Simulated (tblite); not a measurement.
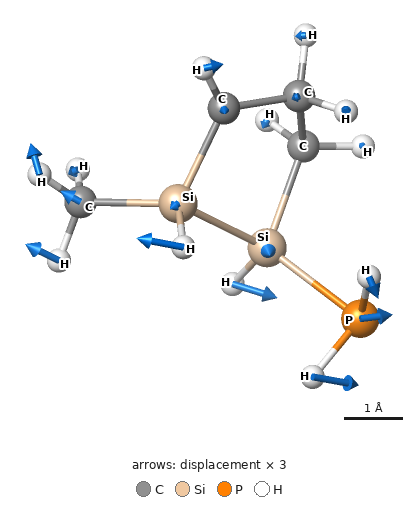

A relaxation of C4H12PSi2 (multiplicity 2). The starting structure is drawn; blue arrows show the displacements, 3 times their true length. The two geometries are superimposed by the best rigid fit.

Style: ball-and-stick. Shown face on.

Theory: GFN2-xTB geometry optimisation, gas phase in tblite. 

Q: Which element moves most?

A: Hydrogen: up to 0.33 Å, against 0.20 Å for phosphorus.

Q: Describe the change and its energy.

A: Over 83 geometry steps the energy falls by 6.81 kcal/mol. The atom that moves furthest after the best rigid fit is an H atom (0.33 Å). By element the largest moves are H 0.33 Å, P 0.20 Å, C 0.13 Å, Si 0.12 Å. Among the contacts that change: C–Si 1.832 → 1.909 Å, H–P 1.417 → 1.382 Å, C–Si 1.888 → 1.923 Å, P–Si 2.217 → 2.249 Å. Among the angles between lasting bonds that change: P–Si–H 112.9° → 103.9°, Si–Si–P 112.5° → 120.3°, Si–Si–H 115.1° → 122.8°.

The GFN2-xTB geometry optimisation behind this (19 atoms in its input) took 0.78 s of wall time on one thread of Arm Neoverse V1, with a peak memory of 0.17 GiB. The host was shared with other jobs.
